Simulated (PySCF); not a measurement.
**C$_{6}$H$_{8}$AsCu (SMILES [AsH3]->[Cu][c]1ccccc1): density, localisation and related maps**

Input file:

```
{"job": {"kind": "uv", "xc": "B3LYP", "basis": "def2-SVPD", "ip": false, "nstates": 15}, "charge": 0, "multiplicity": 1}
Cu    -0.000192    -0.063110     1.742493
As    -0.030851    -0.072032     4.064150
H     -1.092282    -0.843210     4.814995
H     -0.188160     1.231323     4.813750
H      1.156472    -0.588721     4.844416
C      0.008513    -0.017298    -0.166376
C     -1.182105    -0.084025    -0.915862
C     -1.187429    -0.047380    -2.311570
C      0.012813     0.058871    -3.012886
C      1.210900     0.127437    -2.303302
C      1.201081     0.089477    -0.907573
H     -2.146838    -0.167563    -0.403503
H     -2.134849    -0.101576    -2.856459
H      0.014338     0.087968    -4.105950
H      2.160061     0.210499    -2.841441
H      2.164169     0.145399    -0.388472
```

Run with:

```sh
OMP_NUM_THREADS=1 python probes_run.py task.json out
```

Geometry: PBE0-D3(BJ)/def2-SVP.

Level of theory: B3LYP/def2-SVPD, SCF density, gas phase (PySCF).

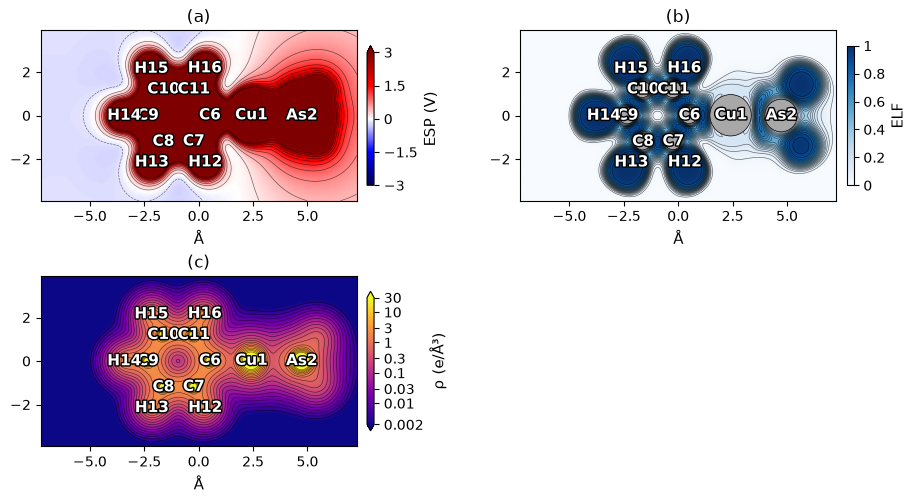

Figure 1. (a) electrostatic potential; (b) ELF; (c) total electron density on the plane of atoms C9, C10 and C11. Grey discs cover the atomic cores in the ELF map.

Question: Describe what can be read from this map.

Answer: The section cuts through Cu, As, C and H sites. C–C (1.39 Å): ρ is about 2.1 e/Å³ halfway; the ELF peaks at about 0.95 between the atoms; a covalent bond. C–Cu (1.91 Å): ρ is about 0.79 e/Å³ halfway; the ELF peaks at about 0.90 in the valence shell of C, 0.6 Å from its nucleus, and is about 0.35 at the midpoint. Cu–As (2.32 Å): the density is about 0.53 e/Å³ at the midpoint, with its minimum of 0.48 e/Å³ about 1.0 Å from Cu; the ELF peaks at about 0.75 between the atoms. C–H (1.09 Å): ρ at the midpoint is about 1.9 e/Å³; the ELF climbs to about 1 towards the hydrogen, as it does in any bond to H; an ordinary covalent bond to hydrogen. The potential has no marked negative region in this plane.

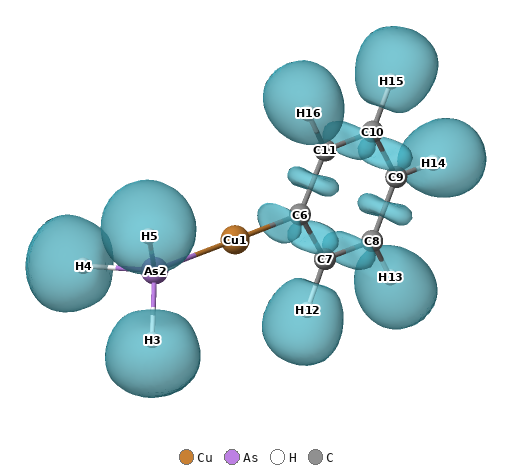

Figure 2. Isosurface of the electron localisation function at 0.85 (cyan), seen at an oblique angle. Only the valence region is drawn (cores and ρ < 0.01 e/Å³ removed).

Question: Describe the localisation domains.

Answer: At this value the surface marks out six regions between bonded C–C atoms (shared pairs), eight regions around hydrogen nuclei and one lobe of the valence shell of C pointing towards Cu (polar bonds).

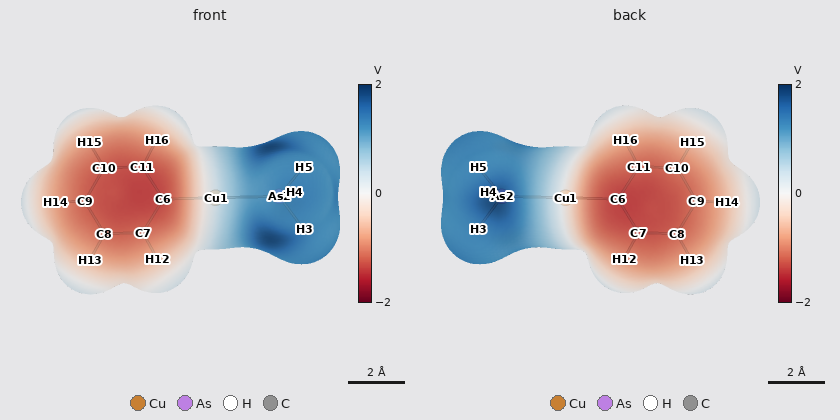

Figure 3. The electrostatic potential painted on the density surface at 0.002 e/bohr³, seen from the front and from behind; the colour scale runs from red (negative) to blue (positive).

Question: Describe the electrostatic potential map.

Answer: The most negative region (about −1.4 V) lies over the π face of C6, C7 and C11, the most positive (about +1.9 V) over As2.

Question: What dipole moment does the calculation give?

Answer: Its dipole moment is 6.22 D.

Run time: the TDDFT B3LYP/def2-SVPD run behind this (16 atoms in its input) took 2 min (wall time) on one thread of Arm Neoverse V1, with a peak memory of 1.3 GiB. The host was shared with other jobs, which can slow a run.
